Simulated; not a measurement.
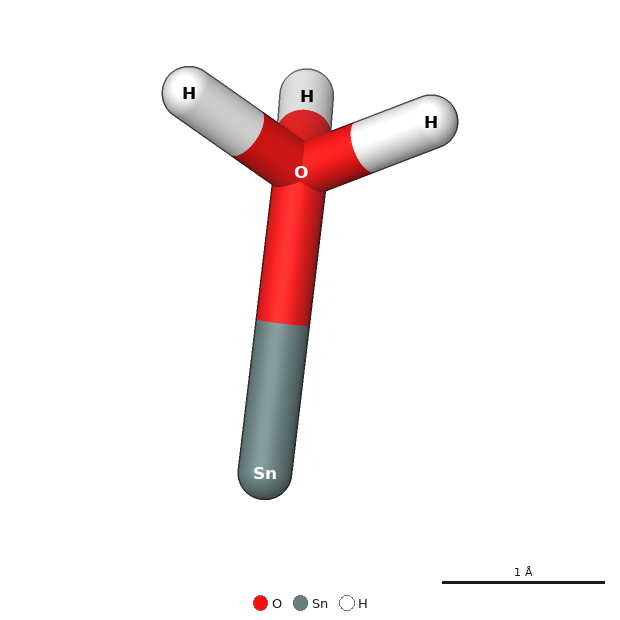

The picture shows the input geometry.

Input:

```yaml
crystal:
  periodic: [false, false, false]
  atoms:
    - {symbol: O, position_ang: [-0.034167, 0.010367, 0.080950]}
    - {symbol: Sn, position_ang: [-0.760437, 0.230763, 1.801455]}
    - {symbol: H, position_ang: [-0.570373, 0.347285, -0.653808]}
    - {symbol: H, position_ang: [0.139002, -0.903544, -0.194147]}
    - {symbol: H, position_ang: [0.822072, 0.437700, -0.077612]}
basis:
  gaussian: {orbitals: def2-SVPD}
total_charge: -1
hamiltonian: {xc: pbe, dispersion: d4}
relax: {f_tol: 0.03, max_steps: 250}
```

Command:

```sh
dft run in.yaml --threads 2 --pin off --events-out ev --progress --plain --max-ram 4352MiB
```

Result (its end):

```
730 factors; their error is unknown
mean field -7924.51908015 eV, -291.2207047634 hartree, gradient 1.7e-5 eV, S^2 0.000000; 1 other end points of the search recorded, 0 dependent functions left out
the calculation of the forces begins
reference -7924.51912266 eV, -291.2207063258 hartree; 17, 17 occupied and 62, 62 virtual orbitals, 730 factors
Total energy: -7924.60673062 eV, -291.2239258588 hartree
Atom 0 at     0.352107    -0.714993    -0.863157 Å, force     0.007670     0.006886    -0.013489 eV/Å
Atom 1 at    -0.215113     0.866843     0.507894 Å, force    -0.002429     0.001818     0.003855 eV/Å
Atom 2 at    -1.810988     0.100028     0.974806 Å, force     0.001259     0.000670    -0.002577 eV/Å
Atom 3 at     0.693930    -0.228752    -1.633332 Å, force    -0.007527    -0.008991     0.013335 eV/Å
Atom 4 at     0.576161     0.099444     1.970626 Å, force     0.001028    -0.000382    -0.001125 eV/Å
Dipole moment:     0.060844     0.517723    -0.134869 e Å
```

Time and hardware: the run behind this (5 atoms in its input) took 52 s (wall time) on 2 threads of Arm Neoverse V1. The host was shared, and the program was a development build.
